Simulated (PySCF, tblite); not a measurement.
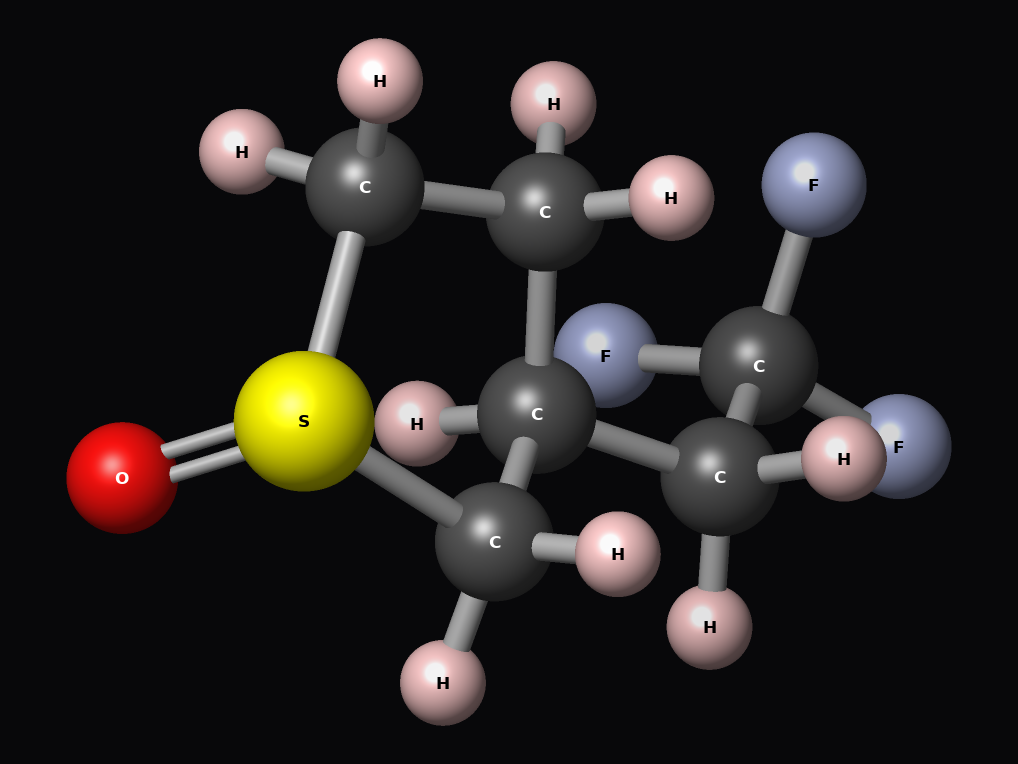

Rendered structure (ball-and-stick style). Double and triple bonds are drawn as two and three sticks.

The geometry was computed by an optimisation with GFN2-xTB. A GFN2-xTB frequency run at this geometry shows a minimum.

Description:

Formula C₆H₉F₃OS. SMILES: `O=[S@@]1CC[C@@H](CC(F)(F)F)C1`. Independent rings (smallest set): 1 of 5 members. Among its groups: sulfoxide, C–F bond. The point group is C1. Coordination: 1 S trigonal pyramidal; 6 C tetrahedral.

The parts below concern this one geometry. Atoms keep their numbers from picture to picture.

Geometry

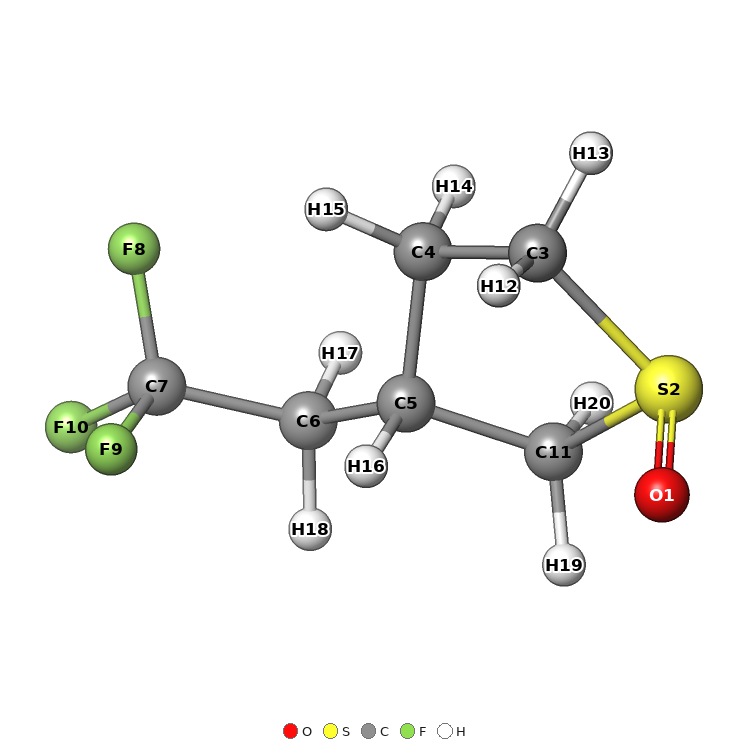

Atoms carry their numbers in the input. A GFN2-xTB frequency run at this geometry shows a minimum.

What are the angles O1–S2–C3, S2–C11–C5, S2–C11–H19, C3–C4–H14, C5–C4–H14, C5–C4–H15, C5–C6–H18, C6–C5–C11, C6–C5–H16, C6–C7–F10, C7–C6–H17, C7–C6–H18?

```tsv
angle	degrees
O1–S2–C3	105.6
S2–C11–C5	106.8
S2–C11–H19	107.9
C3–C4–H14	110.4
C5–C4–H14	109.5
C5–C4–H15	112.1
C5–C6–H18	109.8
C6–C5–C11	111.1
C6–C5–H16	109.0
C6–C7–F10	111.3
C7–C6–H17	107.4
C7–C6–H18	106.8
```

Ring current

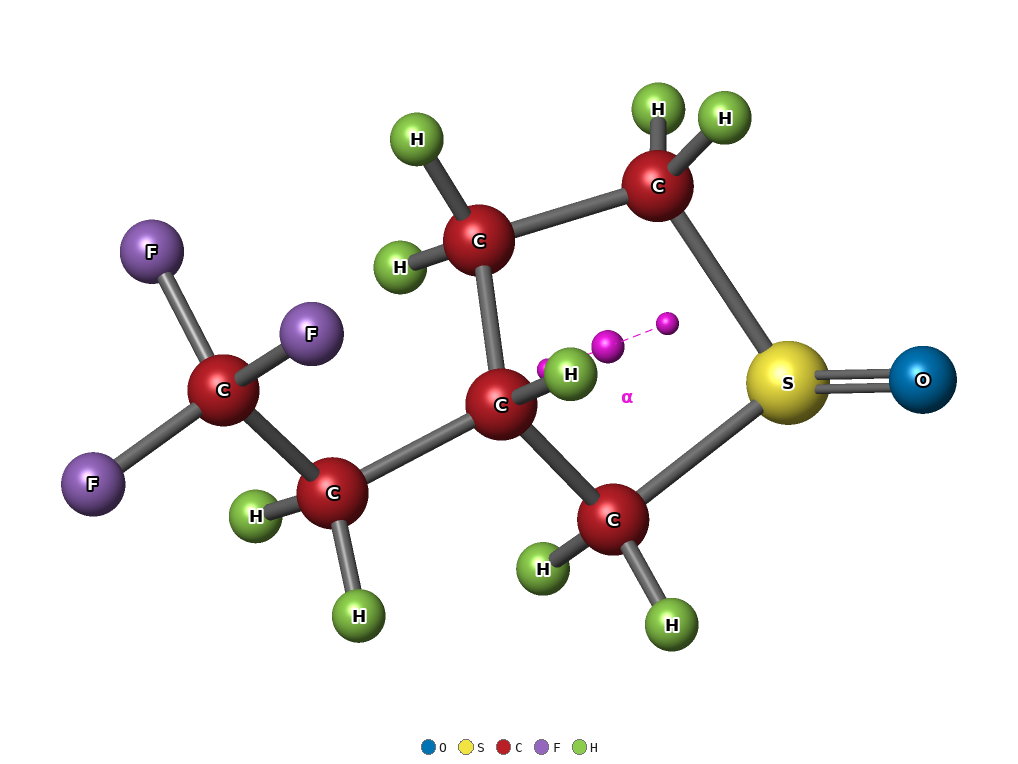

The small points mark where nucleus-independent chemical shifts (NICS) were computed: at the centre of each lettered ring and 1 Å above and below it. A GFN2-xTB frequency run at this geometry shows a minimum. Level of theory: GIAO PBE0/pcSseg-1 NMR shielding, non-relativistic, gas phase (PySCF 2.14.0).

Give NICS(0), NICS(1) and the out-of-plane component NICS(1)zz for each ring (means of the two sides).

```tsv
ring	members	NICS(0)	NICS(1)	NICS(1)zz
α	C4S	−5.0	−3.9	−3.0
```

Values in ppm.

What do the values say about the ring currents?

Ring α: weak, as in a non-aromatic ring. NICS is one index among several.

NMR shielding

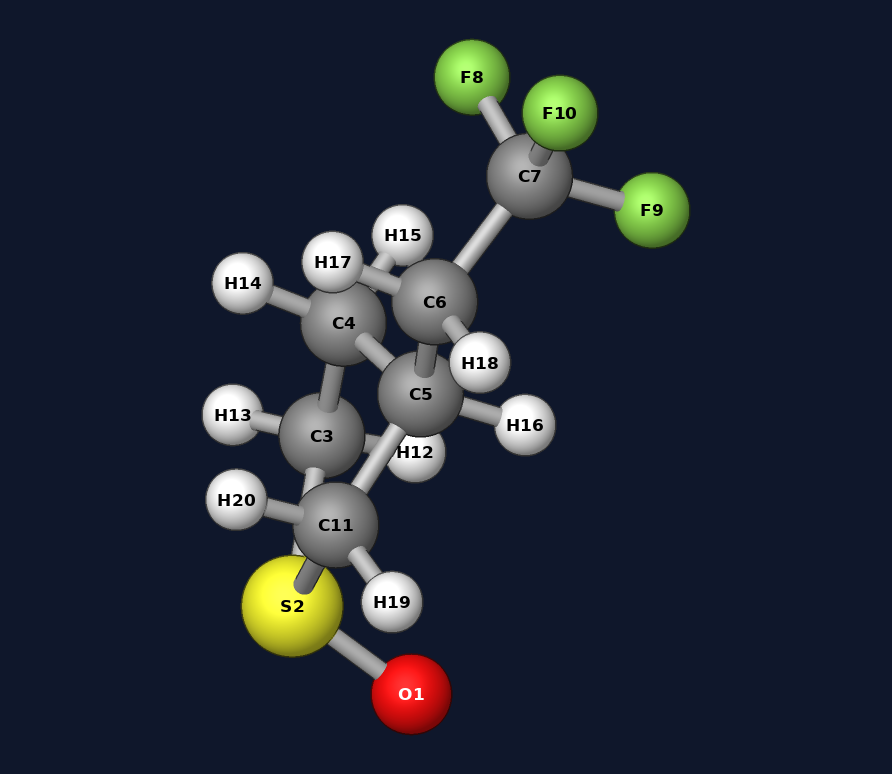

A GFN2-xTB frequency run at this geometry shows a minimum. Properties computed with GIAO PBE0/pcSseg-1 NMR shielding, non-relativistic, gas phase (PySCF 2.14.0). Principal shieldings σ11 ≤ σ22 ≤ σ33, span Ω = σ33 − σ11, skew κ = 3(σiso − σ22)/Ω.

Give the shielding tensors of the F atoms.

```tsv
atom	σ11	σ22	σ33	σiso	Ω	κ
F8	164.6	252.4	336.0	251.0	171.4	−0.02
F9	170.7	268.7	340.0	259.8	169.2	−0.16
F10	157.9	238.9	342.0	246.3	184.0	0.12
```

Shieldings and span in ppm.

Electronic properties

A GFN2-xTB frequency run at this geometry shows a minimum. Properties computed with PBE0/pcSseg-1, gas phase (PySCF 2.14.0).

Give the dipole moment at this level.

3.41 D.

What is the HOMO energy (Kohn–Sham orbital)?

−6.65 eV.

What is the HOMO–LUMO gap?

7.33 eV.

Quadrupole coupling

A GFN2-xTB frequency run at this geometry shows a minimum. Electric field gradients from the ground-state density, PBE0/pcSseg-1 (PySCF 2.14.0), non-relativistic apart from any core potentials.

Give the largest field-gradient component, the quadrupole coupling constant and the asymmetry for 17O at O1 (Q = −25.6 mb), 33S at S2 (Q = −67.81 mb), 2H at H12 (Q = 2.86 mb), 2H at H13 (Q = 2.86 mb), 2H at H14 (Q = 2.86 mb), 2H at H15 (Q = 2.86 mb).

```
atom  V_zz (a.u.)  e²qQ/h (MHz)     η
  O1        1.705        −10.26  0.41
  S2       −2.059          32.8  0.04
 H12        0.304         0.204  0.02
 H13        0.312         0.210  0.02
 H14        0.301         0.202  0.02
 H15        0.304         0.204  0.02
```

Wall times with 20 atoms in the input: PBE0/pcSseg-1 NMR shielding in PySCF, 1.8 min, on one thread of Intel Xeon at 2.7 GHz. The hosts were shared with other jobs.
